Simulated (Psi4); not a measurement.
## VCl3O (SMILES [O]=[V]([Cl])([Cl])[Cl]): the dipole moment, rung by rung

VCl3O: 5 atoms, total charge 0, spin state singlet. SMILES: `[O]=[V]([Cl])([Cl])[Cl]`. Geometry: optimised at PBE0/def2-TZVP.

```xyz
5

O     0.1866   -1.4272    0.7908
V     0.0033   -0.1040    0.0273
Cl   -1.2118    1.1851    1.2061
Cl   -0.9386   -0.5323   -1.8312
Cl    1.9246    0.7518   -0.2940
```

Quantity: the dipole moment, in D. The values are calculated.

```tsv
level	kind	program	value (D)	CPU time
PBE-D4/def2-TZVPP (density fitting)	GGA	Psi4	0.61	52 s
r2SCAN-D4/def2-TZVPP (density fitting)	meta-GGA	Psi4	0.60	83 s
B3LYP-D4/def2-TZVPP (density fitting)	global hybrid	Psi4	0.63	37 s
PBE0-D4/def2-TZVPP (density fitting)	global hybrid	Psi4	0.57	42 s
```

The values span 0.57 to 0.63 D. Magnitudes only. Times are those of the runs behind each value, whatever else they computed, on shared processors: orders of magnitude only.

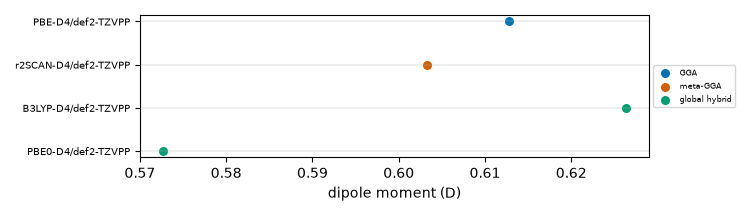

The values of the table, level by level.

Hardware used for the timed runs behind this: 2 threads of Intel Xeon 6975P-C (Granite Rapids). The hosts were shared with other jobs.
